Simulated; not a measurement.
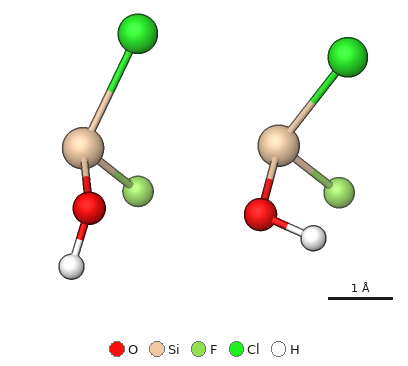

Two geometries of SiHOClF (multiplicity 2) (coarse preliminary run), drawn at one scale. One is the start of a relaxation, the other its converged end. The picture is a ball-and-stick view, seen from a free direction.

Computed with an electronic-structure code, UKS PBE-D4/def2-SVP. Settings: force threshold 0.03 eV/Å; at most 200 steps.

> Which one is relaxed?

The left one is the relaxed one. The start comes from a force field. The energy falls by 36.8 kJ/mol in 28 accepted moves (30 points after the start). The largest force component goes from 2.5 to 0.015 eV/Å. The line search rejected the trial steps at points 22, 28 of the run, counted from 0. The largest move after the best rigid fit is that of the H atom, 0.78 Å. Largest moves by element: H 0.78 Å, O 0.63 Å, Cl 0.44 Å, Si 0.19 Å, F 0.07 Å. Near-neighbour distances that change, for instance: Cl–Si 1.973 → 2.074 Å, F–Si 1.593 → 1.642 Å, O–Si 1.623 → 1.671 Å, H–O 1.017 → 0.975 Å. Among the angles between lasting bonds that change: O–Si–F 105.0° → 109.6°, F–Si–Cl 106.2° → 108.9°. Among other motions, groups turn about O–Si by about 115°. The run took roughly 70 core-seconds on a shared host.
